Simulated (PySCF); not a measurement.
## Electronic structure of C₂H₉BO₃Si₂ in real space

Input

```
{"job": {"kind": "uv", "xc": "CAM-B3LYP", "basis": "def2-SVPD", "ip": true, "dynamic": true}, "charge": 0, "multiplicity": 1}
O      2.175503     1.495552     1.088306
B      2.186227     0.376900     0.314005
O      3.247790    -0.464563     0.343765
Si     0.507089     0.095458    -0.782891
C     -0.624206    -1.368942    -0.331409
C     -1.489398    -0.918979     0.866234
Si    -1.848213     0.921973     0.610670
O     -0.449937     1.390195    -0.197702
H      1.348433     1.981522     0.950798
H      3.933257    -0.147316     0.946778
H      0.669983     0.215920    -2.265441
H     -0.062774    -2.292177    -0.115634
H     -1.262052    -1.585114    -1.205550
H     -2.394135    -1.536461     0.986341
H     -0.917758    -1.015659     1.806269
H     -3.055317     1.168966    -0.235701
H     -1.981619     1.694468     1.881133
```

Run with:

```sh
OMP_NUM_THREADS=1 python probes_run.py task.json out
```

Geometry: PBE0-D3(BJ)/def2-SVP.

The calculation used CAM-B3LYP/def2-SVPD, SCF density, gas phase (PySCF 2.14.0).

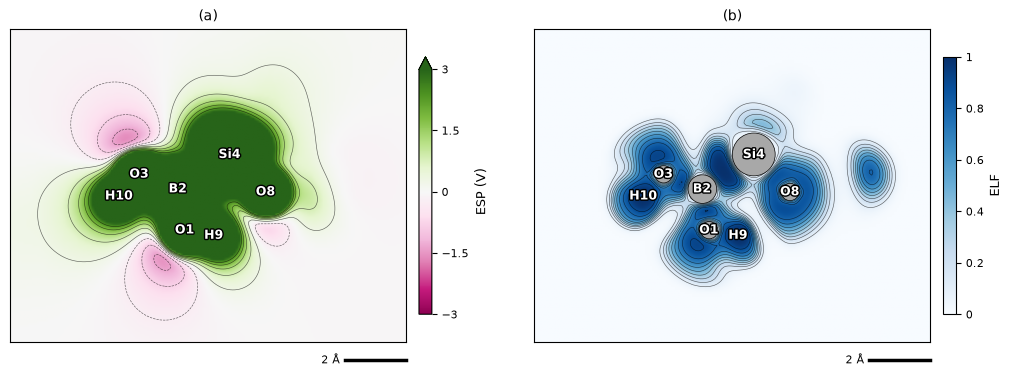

Figure 1. (a) molecular electrostatic potential; (b) electron localisation function on the plane of atoms O1, B2 and Si4. Grey discs cover the atomic cores in the ELF map.

> What do the fields say about this system?

The section cuts through O, B, Si and H sites.
B–O (1.35 Å): the ELF peaks at about 0.90 between the atoms (a short, strongly polar bond).
Si–B (2.03 Å): the ELF peaks at about 1 between the atoms; localised, covalent bonding.
O–H (0.97 Å): the ELF climbs to about 1 towards the hydrogen, as it does in any bond to H; a covalent bond by its length.
The ELF also peaks beside O1, O8 and O3, away from the bonds: lone-pair regions.
In this plane, outside the dense part of the molecule, the potential is most negative (−1.6 V) near O3.

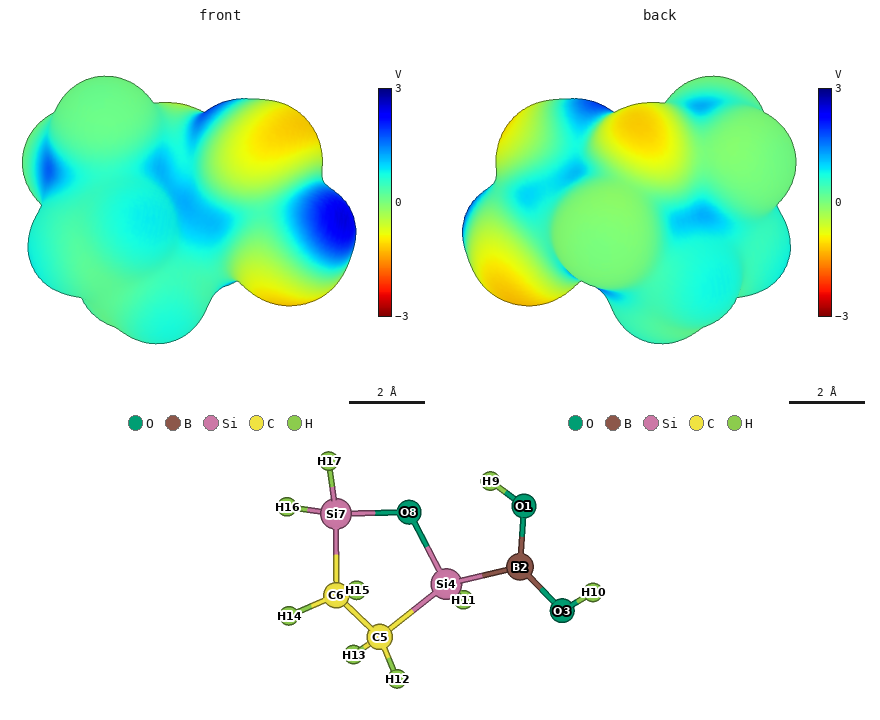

Figure 2. The electrostatic potential painted on the density surface at 0.002 e/bohr³, seen from the front and from behind; the colour scale runs from red (negative) to blue (positive). The bare structure is drawn below in the same view.

> Which sites attract a positive test charge, and which a negative one?

A positive charge is drawn to the negative regions and a negative charge to the positive ones. The most negative region (about −1.2 V) lies over O3, the most positive (about +2.4 V) over H10. O3 is a likely acceptor of a hydrogen bond.

> How polar is the molecule by this calculation?

Its dipole moment is 1.35 D.

Timing: the TDDFT CAM-B3LYP/def2-SVPD run behind this (17 atoms in its input) took 5.7 min of wall time on one thread of Arm Neoverse V2, with a peak memory of 1.5 GiB. The host was shared, so the time is rough.
